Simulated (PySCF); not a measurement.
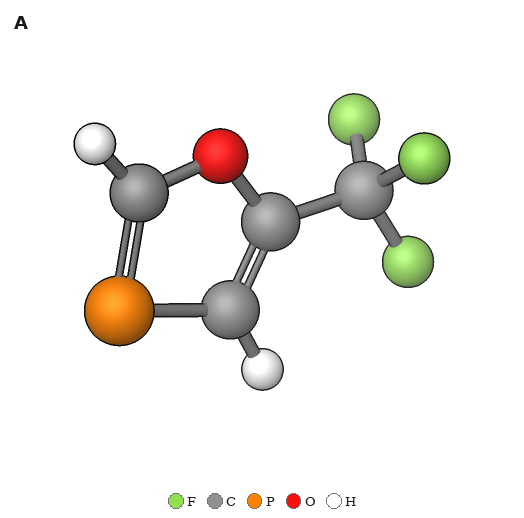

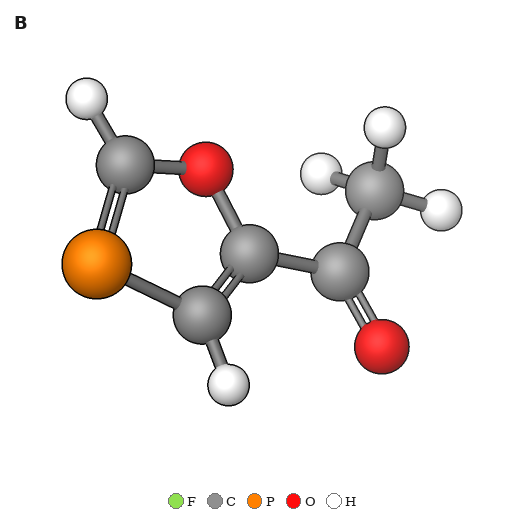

Two related species, optimised with GFN2-xTB; properties computed with PySCF 2.14.0. Both: charge 0, singlet.

Question: Identify both.

Answer: A is C4H2F3OP (FC(F)(F)c1cpco1), B is C5H5O2P (CC(=O)c1cpco1).

Compare them. With B3LYP/def2-SVPD: dipole moment (D), HOMO–LUMO gap (eV), HOMO energy (Kohn–Sham orbital) (eV), lowest vertical singlet excitation (eV), mean static polarisability (bohr³). With GFN2-xTB: mean P–C length (Å).

```tsv
quantity	A	B
dipole moment (D)	1.82	2.83
HOMO–LUMO gap (eV)	5.59	4.92
HOMO energy (Kohn–Sham orbital) (eV)	−7.36	−7.13
lowest vertical singlet excitation (eV)	5.42	3.77
mean static polarisability (bohr³)	74.1	90.2
mean P–C length (Å)	1.740	1.737
```

Each is one conformer, and no frequency run is at hand to confirm it as a minimum.

The geometry is semi-empirical. Around P such bond lengths and angles can be off by a tenth of an ångström or more and by several degrees, and values that hang on the shape move with them.

Timing: of two timed runs behind this (TDDFT B3LYP/def2-SVPD; inputs of 11 to 13 atoms), the shorter took 56 s of wall time and the longer 1.7 min, on one thread (processor not recorded).
